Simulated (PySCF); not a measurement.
C₉H₁₀O₂ (SMILES CCOC(=O)c1ccccc1)

Input

```
{"job": {"xc": "KT2", "basis": "6-31G*", "kind": "nmr", "pop": true}, "charge": 0, "multiplicity": 1}
C      3.513027    -0.219353     0.455003
C      2.602665    -1.135404    -0.350917
O      1.230902    -0.927437    -0.019554
C      0.598695     0.069767    -0.654613
O      1.119920     0.763063    -1.494884
C     -0.811486     0.214904    -0.216980
C     -1.591103     1.196233    -0.824892
C     -2.908125     1.369540    -0.445100
C     -3.454094     0.565694     0.543180
C     -2.682179    -0.412892     1.149759
C     -1.363707    -0.591769     0.774367
H      3.314025     0.818462     0.198931
H      3.341472    -0.360150     1.519680
H      4.551165    -0.445444     0.228768
H      2.739866    -0.956590    -1.422638
H      2.795870    -2.185284    -0.119822
H     -1.143391     1.809953    -1.591906
H     -3.511188     2.130720    -0.917300
H     -4.483177     0.701902     0.842101
H     -3.111628    -1.038174     1.918610
H     -0.756449    -1.350797     1.241977
```

Run with:

```sh
OMP_NUM_THREADS=1 python ens_run.py task.json out
```

Geometry: GFN2-xTB.

Level of theory: KT2/6-31G*, SCF density, gas phase, non-relativistic in PySCF.

What can the converged electron density and electron localisation function tell about the bonding?

C–O (1.21 Å): ρ at the midpoint is about 3.3 e/Å³; the ELF peaks at about 0.85 between the atoms (a short, multiple covalent bond).
C–C (1.38 Å): the density is about 2.1 e/Å³ at the midpoint; the ELF peaks at about 0.95 between the atoms (a covalent bond).
C–H (1.08 Å): the density is about 2 e/Å³ at the midpoint; the ELF climbs to about 1 towards the hydrogen, as it does in any bond to H (a covalent bond by its length).
C–O (1.34 Å): ρ is about 2.4 e/Å³ halfway; the ELF peaks at about 0.85 between the atoms (a shared but strongly polarised pair).

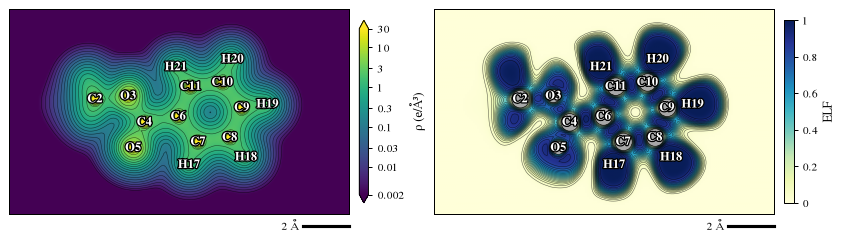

Computed electron density and electron localisation function on the plane of atoms O3, C4 and O5, in this order. Grey discs cover the atomic cores in the ELF map. 

Timing: the KT2/6-31G* NMR shielding run behind this (21 atoms in its input) took 64 s of wall time on one thread of Arm Neoverse V1, with a peak memory of 0.79 GiB. The host was shared with other jobs, which can slow a run.
